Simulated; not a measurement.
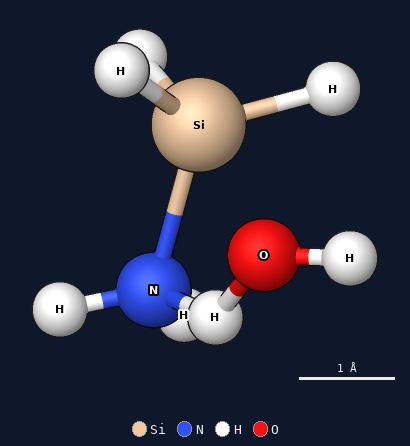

The starting structure (ball-and-stick view, seen at a tilt).

## Molecular dynamics, with input and output: SiNH₇O (part 1 of 3)

System: SiNH₇O.
Method: RHF/def2-SVP.

It belongs to a series of runs on one base structure; here: dynamics from the highest image of the converged band.

What the program printed
```
Engine: dft, aarch64-unknown-linux-gnu
Functional definition: HF
  exchange = exact_x
  correlation = 0
854 factors; integrals over basis functions are off by at most 3.8e-4 eV
mean field evaluation 1: about -11482.4369 eV, gradient 3.8e1 eV
mean field evaluation 2: about -11482.4693 eV, gradient 3.8e1 eV
mean field evaluation 4: about -11485.4228 eV, gradient 2.9e0 eV
mean field evaluation 8: about -11485.4546 eV, gradient 1.1e-4 eV
mean field -11485.45459935 eV, -422.0826714053 hartree, gradient 1.4e-5 eV, S^2 0.000000; 0 other end points of the search recorded, 0 dependent functions left out
the calculation of the forces begins
reference -11485.45459935 eV, -422.0826714053 hartree; 18, 18 occupied and 63, 63 virtual orbitals, 854 factors
md step     0: t =     0.00 fs  T =   300.0 K  F+E_penalty+E_count = -11485.45459935 eV  E_kin = 0.310224 eV  conserved = -11485.14437535 eV  (32 SCF iters)
these checks for a lower state are left out or cut short: starts, cluster_reference, orbital_swaps, neighbouring_geometries, increment
854 factors; integrals over basis functions are off by at most 3.8e-4 eV
mean field evaluation 16: about -11485.4474 eV, gradient 1.7e-3 eV
mean field -11485.44744422 eV, -422.0824084593 hartree, gradient 1.5e-5 eV, S^2 0.000000; 0 other end points of the search recorded, 0 dependent functions left out
the calculation of the forces begins
reference -11485.44744422 eV, -422.0824084593 hartree; 18, 18 occupied and 63, 63 virtual orbitals, 854 factors
md step     1: t =     0.50 fs  T =   293.2 K  F+E_penalty+E_count = -11485.44744422 eV  E_kin = 0.303238 eV  conserved = -11485.14420636 eV  (33 SCF iters)
[... from here on the SCF iterations and repeated set-up lines of each step are left out, up to the last step ...]
md step     2: t =     1.00 fs  T =   274.7 K  F+E_penalty+E_count = -11485.42785110 eV  E_kin = 0.284060 eV  conserved = -11485.14379140 eV  (33 SCF iters)
md step     3: t =     1.50 fs  T =   250.4 K  F+E_penalty+E_count = -11485.40221482 eV  E_kin = 0.258888 eV  conserved = -11485.14332638 eV  (33 SCF iters)
md step     4: t =     2.00 fs  T =   227.0 K  F+E_penalty+E_count = -11485.37771055 eV  E_kin = 0.234688 eV  conserved = -11485.14302283 eV  (25 SCF iters)
md step     5: t =     2.50 fs  T =   209.0 K  F+E_penalty+E_count = -11485.35908099 eV  E_kin = 0.216108 eV  conserved = -11485.14297302 eV  (25 SCF iters)
md step     6: t =     3.00 fs  T =   197.4 K  F+E_penalty+E_count = -11485.34720193 eV  E_kin = 0.204095 eV  conserved = -11485.14310692 eV  (26 SCF iters)
md step     7: t =     3.50 fs  T =   190.3 K  F+E_penalty+E_count = -11485.34009644 eV  E_kin = 0.196829 eV  conserved = -11485.14326764 eV  (26 SCF iters)
md step     8: t =     4.00 fs  T =   185.7 K  F+E_penalty+E_count = -11485.33530363 eV  E_kin = 0.191978 eV  conserved = -11485.14332603 eV  (33 SCF iters)
md step     9: t =     4.50 fs  T =   182.4 K  F+E_penalty+E_count = -11485.33189971 eV  E_kin = 0.188661 eV  conserved = -11485.14323850 eV  (33 SCF iters)
md step    10: t =     5.00 fs  T =   182.0 K  F+E_penalty+E_count = -11485.33123268 eV  E_kin = 0.188192 eV  conserved = -11485.14304031 eV  (33 SCF iters)
md step    11: t =     5.50 fs  T =   187.2 K  F+E_penalty+E_count = -11485.33639886 eV  E_kin = 0.193583 eV  conserved = -11485.14281590 eV  (33 SCF iters)
md step    12: t =     6.00 fs  T =   201.4 K  F+E_penalty+E_count = -11485.35091103 eV  E_kin = 0.208243 eV  conserved = -11485.14266842 eV  (33 SCF iters)
md step    13: t =     6.50 fs  T =   226.7 K  F+E_penalty+E_count = -11485.37708868 eV  E_kin = 0.234407 eV  conserved = -11485.14268127 eV  (32 SCF iters)
md step    14: t =     7.00 fs  T =   263.0 K  F+E_penalty+E_count = -11485.41480828 eV  E_kin = 0.271932 eV  conserved = -11485.14287599 eV  (31 SCF iters)
md step    15: t =     7.50 fs  T =   307.6 K  F+E_penalty+E_count = -11485.46126215 eV  E_kin = 0.318063 eV  conserved = -11485.14319897 eV  (31 SCF iters)
md step    16: t =     8.00 fs  T =   356.2 K  F+E_penalty+E_count = -11485.51189689 eV  E_kin = 0.368322 eV  conserved = -11485.14357525 eV  (31 SCF iters)
md step    17: t =     8.50 fs  T =   403.9 K  F+E_penalty+E_count = -11485.56170409 eV  E_kin = 0.417686 eV  conserved = -11485.14401764 eV  (31 SCF iters)
md step    18: t =     9.00 fs  T =   445.4 K  F+E_penalty+E_count = -11485.60527328 eV  E_kin = 0.460586 eV  conserved = -11485.14468741 eV  (31 SCF iters)
md step    19: t =     9.50 fs  T =   473.0 K  F+E_penalty+E_count = -11485.63483440 eV  E_kin = 0.489101 eV  conserved = -11485.14573291 eV  (31 SCF iters)
md step    20: t =    10.00 fs  T =   475.8 K  F+E_penalty+E_count = -11485.63885757 eV  E_kin = 0.492057 eV  conserved = -11485.14680091 eV  (34 SCF iters)
md step    21: t =    10.50 fs  T =   446.2 K  F+E_penalty+E_count = -11485.60801185 eV  E_kin = 0.461369 eV  conserved = -11485.14664332 eV  (31 SCF iters)
md step    22: t =    11.00 fs  T =   395.1 K  F+E_penalty+E_count = -11485.55257716 eV  E_kin = 0.408514 eV  conserved = -11485.14406360 eV  (31 SCF iters)
md step    23: t =    11.50 fs  T =   363.0 K  F+E_penalty+E_count = -11485.51591523 eV  E_kin = 0.375392 eV  conserved = -11485.14052368 eV  (31 SCF iters)
md step    24: t =    12.00 fs  T =   396.4 K  F+E_penalty+E_count = -11485.55008610 eV  E_kin = 0.409944 eV  conserved = -11485.14014163 eV  (31 SCF iters)
md step    25: t =    12.50 fs  T =   498.5 K  F+E_penalty+E_count = -11485.65956789 eV  E_kin = 0.515515 eV  conserved = -11485.14405314 eV  (30 SCF iters)
md step    26: t =    13.00 fs  T =   617.7 K  F+E_penalty+E_count = -11485.78710405 eV  E_kin = 0.638747 eV  conserved = -11485.14835719 eV  (31 SCF iters)
md step    27: t =    13.50 fs  T =   693.5 K  F+E_penalty+E_count = -11485.86687586 eV  E_kin = 0.717114 eV  conserved = -11485.14976137 eV  (31 SCF iters)
md step    28: t =    14.00 fs  T =   700.7 K  F+E_penalty+E_count = -11485.87305260 eV  E_kin = 0.724565 eV  conserved = -11485.14848748 eV  (31 SCF iters)
md step    29: t =    14.50 fs  T =   652.2 K  F+E_penalty+E_count = -11485.82064434 eV  E_kin = 0.674468 eV  conserved = -11485.14617600 eV  (30 SCF iters)
md step    30: t =    15.00 fs  T =   579.1 K  F+E_penalty+E_count = -11485.74289331 eV  E_kin = 0.598884 eV  conserved = -11485.14400929 eV  (31 SCF iters)
md step    31: t =    15.50 fs  T =   512.9 K  F+E_penalty+E_count = -11485.67279656 eV  E_kin = 0.530333 eV  conserved = -11485.14246358 eV  (32 SCF iters)
md step    32: t =    16.00 fs  T =   476.8 K  F+E_penalty+E_count = -11485.63466142 eV  E_kin = 0.493034 eV  conserved = -11485.14162694 eV  (32 SCF iters)
md step    33: t =    16.50 fs  T =   483.9 K  F+E_penalty+E_count = -11485.64186051 eV  E_kin = 0.500376 eV  conserved = -11485.14148408 eV  (32 SCF iters)
md step    34: t =    17.00 fs  T =   536.3 K  F+E_penalty+E_count = -11485.69662834 eV  E_kin = 0.554549 eV  conserved = -11485.14207962 eV  (31 SCF iters)
md step    35: t =    17.50 fs  T =   624.5 K  F+E_penalty+E_count = -11485.78935561 eV  E_kin = 0.645784 eV  conserved = -11485.14357144 eV  (31 SCF iters)
md step    36: t =    18.00 fs  T =   726.0 K  F+E_penalty+E_count = -11485.89676790 eV  E_kin = 0.750714 eV  conserved = -11485.14605395 eV  (31 SCF iters)
md step    37: t =    18.50 fs  T =   805.5 K  F+E_penalty+E_count = -11485.98199317 eV  E_kin = 0.833000 eV  conserved = -11485.14899315 eV  (31 SCF iters)
md step    38: t =    19.00 fs  T =   826.4 K  F+E_penalty+E_count = -11486.00500184 eV  E_kin = 0.854558 eV  conserved = -11485.15044375 eV  (31 SCF iters)
md step    39: t =    19.50 fs  T =   778.8 K  F+E_penalty+E_count = -11485.95290608 eV  E_kin = 0.805295 eV  conserved = -11485.14761092 eV  (30 SCF iters)
md step    40: t =    20.00 fs  T =   711.4 K  F+E_penalty+E_count = -11485.87671357 eV  E_kin = 0.735613 eV  conserved = -11485.14110072 eV  (31 SCF iters)
md step    41: t =    20.50 fs  T =   711.7 K  F+E_penalty+E_count = -11485.87397382 eV  E_kin = 0.735944 eV  conserved = -11485.13803016 eV  (31 SCF iters)
md step    42: t =    21.00 fs  T =   817.2 K  F+E_penalty+E_count = -11485.98791008 eV  E_kin = 0.845036 eV  conserved = -11485.14287360 eV  (33 SCF iters)
md step    43: t =    21.50 fs  T =   966.2 K  F+E_penalty+E_count = -11486.14874138 eV  E_kin = 0.999148 eV  conserved = -11485.14959308 eV  (31 SCF iters)
md step    44: t =    22.00 fs  T =  1065.8 K  F+E_penalty+E_count = -11486.25396937 eV  E_kin = 1.102142 eV  conserved = -11485.15182769 eV  (31 SCF iters)
md step    45: t =    22.50 fs  T =  1074.6 K  F+E_penalty+E_count = -11486.26108205 eV  E_kin = 1.111178 eV  conserved = -11485.14990383 eV  (31 SCF iters)
md step    46: t =    23.00 fs  T =  1010.4 K  F+E_penalty+E_count = -11486.19149835 eV  E_kin = 1.044862 eV  conserved = -11485.14663625 eV  (31 SCF iters)
md step    47: t =    23.50 fs  T =   917.0 K  F+E_penalty+E_count = -11486.09199851 eV  E_kin = 0.948240 eV  conserved = -11485.14375823 eV  (31 SCF iters)
md step    48: t =    24.00 fs  T =   836.5 K  F+E_penalty+E_count = -11486.00679342 eV  E_kin = 0.864991 eV  conserved = -11485.14180271 eV  (32 SCF iters)
md step    49: t =    24.50 fs  T =   798.9 K  F+E_penalty+E_count = -11485.96696348 eV  E_kin = 0.826102 eV  conserved = -11485.14086112 eV  (32 SCF iters)
md step    50: t =    25.00 fs  T =   818.6 K  F+E_penalty+E_count = -11485.98757571 eV  E_kin = 0.846549 eV  conserved = -11485.14102641 eV  (31 SCF iters)
md step    51: t =    25.50 fs  T =   892.9 K  F+E_penalty+E_count = -11486.06578221 eV  E_kin = 0.923297 eV  conserved = -11485.14248484 eV  (32 SCF iters)
md step    52: t =    26.00 fs  T =   999.0 K  F+E_penalty+E_count = -11486.17838531 eV  E_kin = 1.033027 eV  conserved = -11485.14535817 eV  (31 SCF iters)
md step    53: t =    26.50 fs  T =  1095.0 K  F+E_penalty+E_count = -11486.28154541 eV  E_kin = 1.132357 eV  conserved = -11485.14918877 eV  (31 SCF iters)
md step    54: t =    27.00 fs  T =  1130.2 K  F+E_penalty+E_count = -11486.32069876 eV  E_kin = 1.168695 eV  conserved = -11485.15200345 eV  (30 SCF iters)
md step    55: t =    27.50 fs  T =  1076.2 K  F+E_penalty+E_count = -11486.26305645 eV  E_kin = 1.112855 eV  conserved = -11485.15020153 eV  (31 SCF iters)
md step    56: t =    28.00 fs  T =   972.1 K  F+E_penalty+E_count = -11486.14792615 eV  E_kin = 1.005183 eV  conserved = -11485.14274303 eV  (30 SCF iters)
md step    57: t =    28.50 fs  T =   921.8 K  F+E_penalty+E_count = -11486.09043629 eV  E_kin = 0.953261 eV  conserved = -11485.13717510 eV  (30 SCF iters)
md step    58: t =    29.00 fs  T =   995.0 K  F+E_penalty+E_count = -11486.17023712 eV  E_kin = 1.028898 eV  conserved = -11485.14133877 eV  (31 SCF iters)
md step    59: t =    29.50 fs  T =  1139.4 K  F+E_penalty+E_count = -11486.32778557 eV  E_kin = 1.178274 eV  conserved = -11485.14951195 eV  (31 SCF iters)
md step    60: t =    30.00 fs  T =  1244.3 K  F+E_penalty+E_count = -11486.43945641 eV  E_kin = 1.286679 eV  conserved = -11485.15277718 eV  (30 SCF iters)
md step    61: t =    30.50 fs  T =  1251.2 K  F+E_penalty+E_count = -11486.44463023 eV  E_kin = 1.293880 eV  conserved = -11485.15075019 eV  (29 SCF iters)
md step    62: t =    31.00 fs  T =  1175.9 K  F+E_penalty+E_count = -11486.36293394 eV  E_kin = 1.215954 eV  conserved = -11485.14697978 eV  (30 SCF iters)
md step    63: t =    31.50 fs  T =  1066.7 K  F+E_penalty+E_count = -11486.24683426 eV  E_kin = 1.103091 eV  conserved = -11485.14374366 eV  (30 SCF iters)
md step    64: t =    32.00 fs  T =   970.6 K  F+E_penalty+E_count = -11486.14529590 eV  E_kin = 1.003629 eV  conserved = -11485.14166651 eV  (34 SCF iters)
md step    65: t =    32.50 fs  T =   919.1 K  F+E_penalty+E_count = -11486.09113105 eV  E_kin = 0.950404 eV  conserved = -11485.14072754 eV  (31 SCF iters)
md step    66: t =    33.00 fs  T =   927.0 K  F+E_penalty+E_count = -11486.09943636 eV  E_kin = 0.958558 eV  conserved = -11485.14087822 eV  (32 SCF iters)
md step    67: t =    33.50 fs  T =   991.7 K  F+E_penalty+E_count = -11486.16768684 eV  E_kin = 1.025482 eV  conserved = -11485.14220516 eV  (31 SCF iters)
md step    68: t =    34.00 fs  T =  1092.6 K  F+E_penalty+E_count = -11486.27469606 eV  E_kin = 1.129886 eV  conserved = -11485.14480997 eV  (30 SCF iters)
md step    69: t =    34.50 fs  T =  1191.4 K  F+E_penalty+E_count = -11486.38035455 eV  E_kin = 1.231966 eV  conserved = -11485.14838872 eV  (30 SCF iters)
md step    70: t =    35.00 fs  T =  1239.1 K  F+E_penalty+E_count = -11486.43277935 eV  E_kin = 1.281345 eV  conserved = -11485.15143472 eV  (29 SCF iters)
md step    71: t =    35.50 fs  T =  1202.1 K  F+E_penalty+E_count = -11486.39391193 eV  E_kin = 1.243090 eV  conserved = -11485.15082229 eV  (29 SCF iters)
md step    72: t =    36.00 fs  T =  1102.8 K  F+E_penalty+E_count = -11486.28491695 eV  E_kin = 1.140345 eV  conserved = -11485.14457182 eV  (30 SCF iters)
md step    73: t =    36.50 fs  T =  1032.8 K  F+E_penalty+E_count = -11486.20581292 eV  E_kin = 1.067967 eV  conserved = -11485.13784608 eV  (29 SCF iters)
md step    74: t =    37.00 fs  T =  1078.5 K  F+E_penalty+E_count = -11486.25466929 eV  E_kin = 1.115302 eV  conserved = -11485.13936767 eV  (30 SCF iters)
md step    75: t =    37.50 fs  T =  1221.1 K  F+E_penalty+E_count = -11486.40982551 eV  E_kin = 1.262761 eV  conserved = -11485.14706467 eV  (29 SCF iters)
md step    76: t =    38.00 fs  T =  1359.0 K  F+E_penalty+E_count = -11486.55713549 eV  E_kin = 1.405322 eV  conserved = -11485.15181384 eV  (30 SCF iters)
md step    77: t =    38.50 fs  T =  1417.0 K  F+E_penalty+E_count = -11486.61633761 eV  E_kin = 1.465293 eV  conserved = -11485.15104489 eV  (31 SCF iters)
md step    78: t =    39.00 fs  T =  1392.5 K  F+E_penalty+E_count = -11486.58766238 eV  E_kin = 1.439968 eV  conserved = -11485.14769470 eV  (31 SCF iters)
md step    79: t =    39.50 fs  T =  1326.0 K  F+E_penalty+E_count = -11486.51567251 eV  E_kin = 1.371231 eV  conserved = -11485.14444147 eV  (30 SCF iters)
md step    80: t =    40.00 fs  T =  1263.2 K  F+E_penalty+E_count = -11486.44851791 eV  E_kin = 1.306250 eV  conserved = -11485.14226802 eV  (31 SCF iters)
md step    81: t =    40.50 fs  T =  1236.7 K  F+E_penalty+E_count = -11486.42007573 eV  E_kin = 1.278835 eV  conserved = -11485.14124063 eV  (32 SCF iters)
md step    82: t =    41.00 fs  T =  1262.5 K  F+E_penalty+E_count = -11486.44680262 eV  E_kin = 1.305556 eV  conserved = -11485.14124647 eV  (33 SCF iters)
md step    83: t =    41.50 fs  T =  1340.5 K  F+E_penalty+E_count = -11486.52847134 eV  E_kin = 1.386151 eV  conserved = -11485.14232056 eV  (31 SCF iters)
md step    84: t =    42.00 fs  T =  1453.5 K  F+E_penalty+E_count = -11486.64763547 eV  E_kin = 1.502995 eV  conserved = -11485.14464079 eV  (31 SCF iters)
md step    85: t =    42.50 fs  T =  1566.4 K  F+E_penalty+E_count = -11486.76793635 eV  E_kin = 1.619762 eV  conserved = -11485.14817405 eV  (31 SCF iters)
md step    86: t =    43.00 fs  T =  1629.6 K  F+E_penalty+E_count = -11486.83700896 eV  E_kin = 1.685184 eV  conserved = -11485.15182535 eV  (31 SCF iters)
md step    87: t =    43.50 fs  T =  1599.4 K  F+E_penalty+E_count = -11486.80641782 eV  E_kin = 1.653867 eV  conserved = -11485.15255046 eV  (34 SCF iters)
md step    88: t =    44.00 fs  T =  1480.1 K  F+E_penalty+E_count = -11486.67767255 eV  E_kin = 1.530511 eV  conserved = -11485.14716182 eV  (30 SCF iters)
md step    89: t =    44.50 fs  T =  1355.3 K  F+E_penalty+E_count = -11486.54051481 eV  E_kin = 1.401449 eV  conserved = -11485.13906536 eV  (31 SCF iters)
md step    90: t =    45.00 fs  T =  1330.2 K  F+E_penalty+E_count = -11486.51391337 eV  E_kin = 1.375550 eV  conserved = -11485.13836317 eV  (32 SCF iters)
md step    91: t =    45.50 fs  T =  1414.1 K  F+E_penalty+E_count = -11486.60811337 eV  E_kin = 1.462304 eV  conserved = -11485.14580980 eV  (31 SCF iters)
md step    92: t =    46.00 fs  T =  1511.9 K  F+E_penalty+E_count = -11486.71482388 eV  E_kin = 1.563398 eV  conserved = -11485.15142615 eV  (30 SCF iters)
md step    93: t =    46.50 fs  T =  1538.8 K  F+E_penalty+E_count = -11486.74220749 eV  E_kin = 1.591249 eV  conserved = -11485.15095814 eV  (30 SCF iters)
md step    94: t =    47.00 fs  T =  1486.7 K  F+E_penalty+E_count = -11486.68478836 eV  E_kin = 1.537352 eV  conserved = -11485.14743668 eV  (32 SCF iters)
md step    95: t =    47.50 fs  T =  1396.6 K  F+E_penalty+E_count = -11486.58836016 eV  E_kin = 1.444230 eV  conserved = -11485.14412982 eV  (32 SCF iters)
md step    96: t =    48.00 fs  T =  1314.4 K  F+E_penalty+E_count = -11486.50133758 eV  E_kin = 1.359159 eV  conserved = -11485.14217875 eV  (33 SCF iters)
md step    97: t =    48.50 fs  T =  1269.4 K  F+E_penalty+E_count = -11486.45414768 eV  E_kin = 1.312682 eV  conserved = -11485.14146529 eV  (33 SCF iters)
md step    98: t =    49.00 fs  T =  1273.4 K  F+E_penalty+E_count = -11486.45849144 eV  E_kin = 1.316846 eV  conserved = -11485.14164544 eV  (34 SCF iters)
md step    99: t =    49.50 fs  T =  1323.8 K  F+E_penalty+E_count = -11486.51152506 eV  E_kin = 1.368902 eV  conserved = -11485.14262325 eV  (34 SCF iters)
md step   100: t =    50.00 fs  T =  1404.9 K  F+E_penalty+E_count = -11486.59735243 eV  E_kin = 1.452790 eV  conserved = -11485.14456215 eV  (33 SCF iters)
md step   101: t =    50.50 fs  T =  1487.3 K  F+E_penalty+E_count = -11486.68548315 eV  E_kin = 1.537970 eV  conserved = -11485.14751313 eV  (32 SCF iters)
md step   102: t =    51.00 fs  T =  1529.3 K  F+E_penalty+E_count = -11486.73207578 eV  E_kin = 1.581443 eV  conserved = -11485.15063228 eV  (35 SCF iters)
md step   103: t =    51.50 fs  T =  1493.1 K  F+E_penalty+E_count = -11486.69538859 eV  E_kin = 1.543961 eV  conserved = -11485.15142782 eV  (34 SCF iters)
md step   104: t =    52.00 fs  T =  1379.1 K  F+E_penalty+E_count = -11486.57333719 eV  E_kin = 1.426112 eV  conserved = -11485.14722542 eV  (35 SCF iters)
md step   105: t =    52.50 fs  T =  1253.4 K  F+E_penalty+E_count = -11486.43650011 eV  E_kin = 1.296110 eV  conserved = -11485.14039029 eV  (31 SCF iters)
md step   106: t =    53.00 fs  T =  1206.1 K  F+E_penalty+E_count = -11486.38617396 eV  E_kin = 1.247250 eV  conserved = -11485.13892386 eV  (32 SCF iters)
md step   107: t =    53.50 fs  T =  1256.6 K  F+E_penalty+E_count = -11486.44391373 eV  E_kin = 1.299425 eV  conserved = -11485.14448848 eV  (31 SCF iters)
md step   108: t =    54.00 fs  T =  1334.3 K  F+E_penalty+E_count = -11486.52938409 eV  E_kin = 1.379817 eV  conserved = -11485.14956758 eV  (32 SCF iters)
md step   109: t =    54.50 fs  T =  1365.4 K  F+E_penalty+E_count = -11486.56176372 eV  E_kin = 1.411951 eV  conserved = -11485.14981287 eV  (35 SCF iters)
md step   110: t =    55.00 fs  T =  1334.5 K  F+E_penalty+E_count = -11486.52711307 eV  E_kin = 1.379939 eV  conserved = -11485.14717413 eV  (34 SCF iters)
md step   111: t =    55.50 fs  T =  1270.5 K  F+E_penalty+E_count = -11486.45823297 eV  E_kin = 1.313809 eV  conserved = -11485.14442407 eV  (34 SCF iters)
md step   112: t =    56.00 fs  T =  1210.6 K  F+E_penalty+E_count = -11486.39457549 eV  E_kin = 1.251893 eV  conserved = -11485.14268259 eV  (36 SCF iters)
md step   113: t =    56.50 fs  T =  1180.7 K  F+E_penalty+E_count = -11486.36285407 eV  E_kin = 1.220926 eV  conserved = -11485.14192785 eV  (33 SCF iters)
md step   114: t =    57.00 fs  T =  1192.6 K  F+E_penalty+E_count = -11486.37514110 eV  E_kin = 1.233246 eV  conserved = -11485.14189544 eV  (32 SCF iters)
md step   115: t =    57.50 fs  T =  1246.9 K  F+E_penalty+E_count = -11486.43186746 eV  E_kin = 1.289358 eV  conserved = -11485.14250996 eV  (33 SCF iters)
```

Cost: the run behind this (10 atoms in its input) took 2.7 min of wall time on one thread of Arm Neoverse V2, with a peak memory of 0.15 GiB. Command: `dft run input.yaml --threads 1 --pin off --max-ram 2048MiB --backend cpu --events-out ev --progress --plain --runs-dir out`. The host was shared, and the program was a development build.
